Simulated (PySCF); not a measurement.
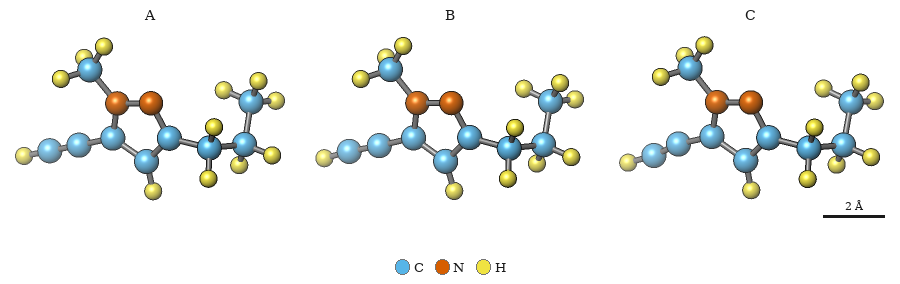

3 geometries from one relaxation of C$_{9}$H$_{12}$N$_{2}$, in shuffled order. Style: ball-and-stick. Shown at a tilt.

The start comes from GFN2-xTB. Its atoms were then displaced at random by about 0.01 Å.

Method: PySCF, PBE0-D3(BJ)/def2-SVP geometry optimisation, gas phase. 

**Put them in the order of the run, from the start to the converged end.**

B, C, A. They are steps 0, 1, 7, at +4.10 kcal/mol, +1.60 kcal/mol relative to the last. The largest moves after the best rigid fit, 0.13 Å, are those of H atoms. By element the largest moves are H 0.13 Å, C 0.07 Å, N 0.02 Å. Some distances before and after: C–C 1.348 → 1.391 Å, C–H 1.063 → 1.101 Å, C–H 1.039 → 1.074 Å, C–C 1.427 → 1.411 Å. Bond angles that change, for instance: C–C–H 131.0° → 126.5°, C–C–H 124.4° → 128.6°, C–C–H 176.2° → 179.6°. After 7 geometry steps the energy has fallen by 4.10 kcal/mol.

Cost: the PBE0-D3(BJ)/def2-SVP geometry optimisation behind this (23 atoms in its input) took 3.6 min on 2 threads of Intel Xeon Platinum 8259CL, with a peak memory of 1.3 GiB. The host was shared, so the time is rough.
